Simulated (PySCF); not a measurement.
Geometry relaxation of Si₂H₄ClO

- system: Si₂H₄ClO, multiplicity 2, SMILES O[Si]([SiH3])Cl
- method: PBE0-D3(BJ)/def2-SVP geometry optimisation, gas phase (PySCF 2.14.0)

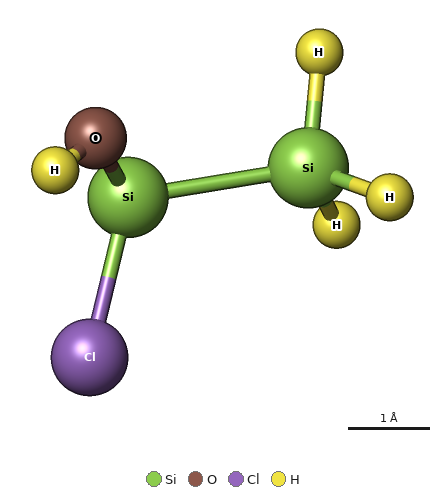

The input geometry (ball-and-stick view, seen at a tilt). Bond lengths as drawn: Cl–Si 2.08 Å, H–O 0.95 Å, H–Si 1.46 to 1.47 Å, O–Si 1.63 Å and Si–Si 2.30 Å.

Input
```
{"job": {"xc": "PBE0", "basis": "def2-SVP", "d3": "d3bj", "grid": 1, "kind": "geom"}, "charge": 0, "multiplicity": 2}
Si     0.950925     0.313909    -0.509949
Si    -1.102540    -0.695618    -0.241885
O      1.766612     0.121802     0.891123
Cl     0.842937     2.375340    -0.755885
H     -0.827060    -2.125700    -0.100799
H     -2.020096    -0.337651     0.848757
H     -1.835605    -0.469639    -1.489198
H      2.224828     0.817557     1.357837
```

The first line tells a small driver script what to run in PySCF; the rest is the geometry in Å.

Hardware: 1 CPU thread, shared host.

Command:
```bash
OMP_NUM_THREADS=1 python <driver script> task.json out
```

What the program printed
```
step   0  E = -1115.99280079  max force = 0.014891
step   1  E = -1115.99772355  max force = 0.003459
step   2  E = -1115.99793210  max force = 0.001709
step   3  E = -1115.99810442  max force = 0.001351
step   4  E = -1115.99821942  max force = 0.001311
step   5  E = -1115.99843540  max force = 0.001957
step   6  E = -1115.99852881  max force = 0.001525
step   7  E = -1115.99860949  max force = 0.000597
step   8  E = -1115.99862282  max force = 0.000488
step   9  E = -1115.99862849  max force = 0.000385
optimisation converged
```

Trajectory as extended XYZ (Å, eV, eV/Å), 10 frames, from step=0 to step=9
```
8
Properties=species:S:1:pos:R:3:forces:R:3 step=0 energy=-30367.71090
Si    0.9509    0.3139   -0.5100    0.1989   0.4485  -0.3049
Si   -1.1025   -0.6956   -0.2419   -0.3449  -0.0802  -0.1189
O     1.7666    0.1218    0.8911    0.3391  -0.7657   0.7055
Cl    0.8429    2.3753   -0.7559   -0.1804   0.2959  -0.2264
H    -0.8271   -2.1257   -0.1008    0.1763  -0.6220   0.0032
H    -2.0201   -0.3377    0.8488   -0.1068   0.3519   0.5104
H    -1.8356   -0.4696   -1.4892   -0.2593   0.0450  -0.5706
H     2.2248    0.8176    1.3578    0.1771   0.3266   0.0019
8
Properties=species:S:1:pos:R:3:forces:R:3 step=1 energy=-30367.84485
Si    0.9788    0.3207   -0.4495    0.1414   0.1779  -0.1003
Si   -1.1220   -0.7250   -0.2987    0.0042  -0.0652   0.0226
O     1.8210    0.0881    0.9671   -0.1211  -0.0393   0.0365
Cl    0.6951    2.3849   -0.7269   -0.0083  -0.1223   0.0602
H    -0.8643   -2.1869   -0.1464   -0.0359  -0.0392   0.0485
H    -1.9240   -0.2165    0.8560   -0.0173  -0.0017   0.0044
H    -1.8555   -0.4992   -1.5776   -0.0012   0.0536  -0.0170
H     2.2715    0.8343    1.3760    0.0382   0.0363  -0.0549
8
Properties=species:S:1:pos:R:3:forces:R:3 step=2 energy=-30367.85053
Si    0.9870    0.3183   -0.4572    0.0523   0.0879  -0.0659
Si   -1.1174   -0.7302   -0.2969    0.0055  -0.0602  -0.0061
O     1.8148    0.0908    0.9672   -0.0523  -0.0354   0.0767
Cl    0.6865    2.3781   -0.7119   -0.0177  -0.0354   0.0187
H    -0.8814   -2.1968   -0.1357   -0.0290   0.0045   0.0225
H    -1.9200   -0.2113    0.8535    0.0037   0.0056   0.0020
H    -1.8459   -0.4885   -1.5772   -0.0006   0.0204  -0.0008
H     2.2769    0.8399    1.3584    0.0381   0.0126  -0.0469
8
Properties=species:S:1:pos:R:3:forces:R:3 step=3 energy=-30367.85522
Si    0.9946    0.3169   -0.4618   -0.0290  -0.0290  -0.0030
Si   -1.1132   -0.7381   -0.2949    0.0099  -0.0064  -0.0248
O     1.8060    0.0955    0.9737   -0.0079  -0.0151   0.0695
Cl    0.6643    2.3702   -0.6933   -0.0250   0.0528  -0.0219
H    -0.9130   -2.2081   -0.1155   -0.0038   0.0165  -0.0081
H    -1.9134   -0.1967    0.8469    0.0180   0.0140   0.0048
H    -1.8333   -0.4792   -1.5780    0.0001  -0.0166   0.0095
H     2.3085    0.8399    1.3230    0.0377  -0.0161  -0.0260
8
Properties=species:S:1:pos:R:3:forces:R:3 step=4 energy=-30367.85835
Si    0.9943    0.3185   -0.4590   -0.0441  -0.0674   0.0304
Si   -1.1131   -0.7411   -0.2935    0.0116   0.0251  -0.0169
O     1.7970    0.0993    0.9835   -0.0108   0.0109   0.0367
Cl    0.6433    2.3682   -0.6873   -0.0205   0.0656  -0.0313
H    -0.9328   -2.2113   -0.0989    0.0118   0.0143  -0.0206
H    -1.9098   -0.1806    0.8417    0.0179   0.0116   0.0021
H    -1.8270   -0.4796   -1.5796    0.0002  -0.0284   0.0096
H     2.3485    0.8269    1.2932    0.0339  -0.0317  -0.0099
8
Properties=species:S:1:pos:R:3:forces:R:3 step=5 energy=-30367.86422
Si    0.9860    0.3304   -0.4445   -0.0490  -0.0832   0.1006
Si   -1.1139   -0.7414   -0.2891    0.0067   0.0773   0.0078
O     1.7642    0.1193    1.0165    0.0117   0.0478  -0.0769
Cl    0.5896    2.3714   -0.6916   -0.0032   0.0400  -0.0373
H    -0.9642   -2.2087   -0.0575    0.0343   0.0021  -0.0305
H    -1.9041   -0.1374    0.8280   -0.0005  -0.0012  -0.0031
H    -1.8133   -0.4923   -1.5852   -0.0075  -0.0352   0.0063
H     2.4561    0.7589    1.2234    0.0075  -0.0476   0.0331
8
Properties=species:S:1:pos:R:3:forces:R:3 step=6 energy=-30367.86676
Si    0.9786    0.3359   -0.4376   -0.0154  -0.0445   0.0673
Si   -1.1183   -0.7350   -0.2862    0.0045   0.0542   0.0226
O     1.7600    0.1230    1.0215   -0.0120   0.0415  -0.0784
Cl    0.5856    2.3767   -0.7052    0.0069   0.0076  -0.0161
H    -0.9567   -2.2004   -0.0517    0.0260  -0.0018  -0.0179
H    -1.9119   -0.1313    0.8285   -0.0091  -0.0050  -0.0045
H    -1.8185   -0.5013   -1.5843   -0.0033  -0.0163   0.0037
H     2.4817    0.7327    1.2151    0.0024  -0.0356   0.0233
8
Properties=species:S:1:pos:R:3:forces:R:3 step=7 energy=-30367.86896
Si    0.9664    0.3437   -0.4315    0.0173   0.0214  -0.0095
Si   -1.1273   -0.7196   -0.2774    0.0005  -0.0015   0.0276
O     1.7509    0.1255    1.0227   -0.0307   0.0158  -0.0264
Cl    0.5917    2.3852   -0.7306    0.0189  -0.0254   0.0106
H    -0.9377   -2.1817   -0.0426    0.0036  -0.0060   0.0041
H    -1.9300   -0.1234    0.8344   -0.0121  -0.0072  -0.0039
H    -1.8303   -0.5117   -1.5777   -0.0015   0.0115  -0.0039
H     2.5166    0.6823    1.2029    0.0039  -0.0087   0.0014
8
Properties=species:S:1:pos:R:3:forces:R:3 step=8 energy=-30367.86932
Si    0.9636    0.3464   -0.4323    0.0080   0.0251  -0.0186
Si   -1.1304   -0.7140   -0.2729    0.0000  -0.0102   0.0134
O     1.7443    0.1272    1.0227   -0.0168   0.0046  -0.0037
Cl    0.5989    2.3881   -0.7389    0.0171  -0.0223   0.0089
H    -0.9350   -2.1755   -0.0369   -0.0008  -0.0021   0.0052
H    -1.9366   -0.1198    0.8372   -0.0080  -0.0047  -0.0011
H    -1.8339   -0.5109   -1.5738   -0.0017   0.0111  -0.0023
H     2.5294    0.6587    1.1950    0.0022  -0.0016  -0.0018
8
Properties=species:S:1:pos:R:3:forces:R:3 step=9 energy=-30367.86948
Si    0.9624    0.3468   -0.4350   -0.0068   0.0127  -0.0166
Si   -1.1344   -0.7083   -0.2690    0.0003  -0.0093  -0.0054
O     1.7375    0.1258    1.0217    0.0026  -0.0086   0.0198
Cl    0.6179    2.3898   -0.7463    0.0074  -0.0066   0.0013
H    -0.9349   -2.1698   -0.0351   -0.0038   0.0025   0.0021
H    -1.9437   -0.1193    0.8417    0.0001   0.0009   0.0020
H    -1.8395   -0.5038   -1.5692   -0.0009   0.0051   0.0012
H     2.5351    0.6391    1.1912    0.0010   0.0032  -0.0044
```

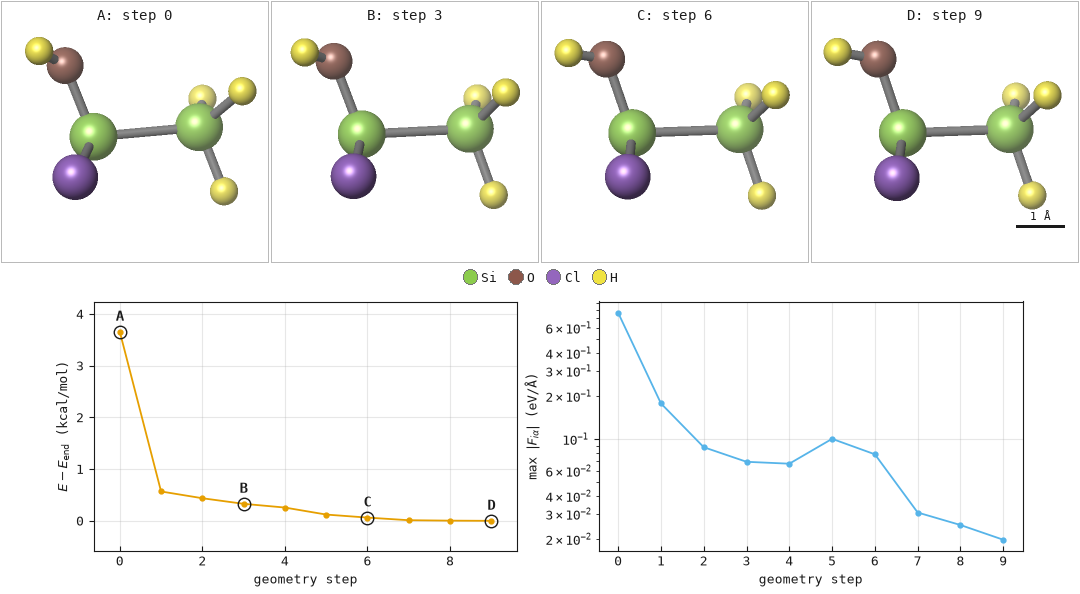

Frames of the relaxation (ball-and-stick view, seen at a tilt) above the curves, on which the letters mark them (steps are counted from 0).

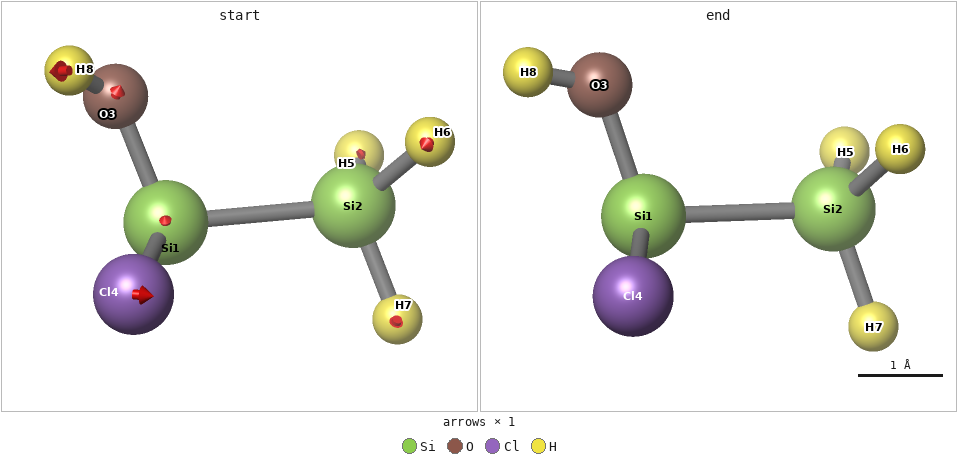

Before (left) and after (right) the relaxation, at one scale (ball-and-stick view, seen at a tilt). The red arrows give the displacements, at true length. After 9 geometry steps the energy has fallen by 3.66 kcal/mol. The largest force component goes from 0.77 to 0.02 eV/Å. The atom that moves furthest after the best rigid fit is H8 (0.32 Å). By element the largest moves are H 0.32 Å, Cl 0.26 Å, O 0.18 Å, Si 0.11 Å. Among the contacts that change: Si1–Si2 2.304 → 2.353 Å, Si1–O3 1.633 → 1.665 Å, Si2–H5 1.463 → 1.494 Å, Si2–H6 1.470 → 1.495 Å. Among the angles that change: Si1–Si2–H6 122.4° → 111.0°, Si1–O3–H8 125.0° → 117.9°, Si2–Si1–Cl4 113.7° → 107.5°. (Atoms are counted from 1 in the order of the input.)

Key numbers

| quantity | value |
| --- | --- |
| outcome | converged |
| total energy | −1115.998628 hartree |
| ⟨S²⟩ | 0.753 |
| dipole moment | 1.20 D |
| point group | C1 |
| wall time | 39 s |
| peak memory | 0.38 GiB |

Hardware: one thread of Arm Neoverse V1. The machine was shared with other jobs.
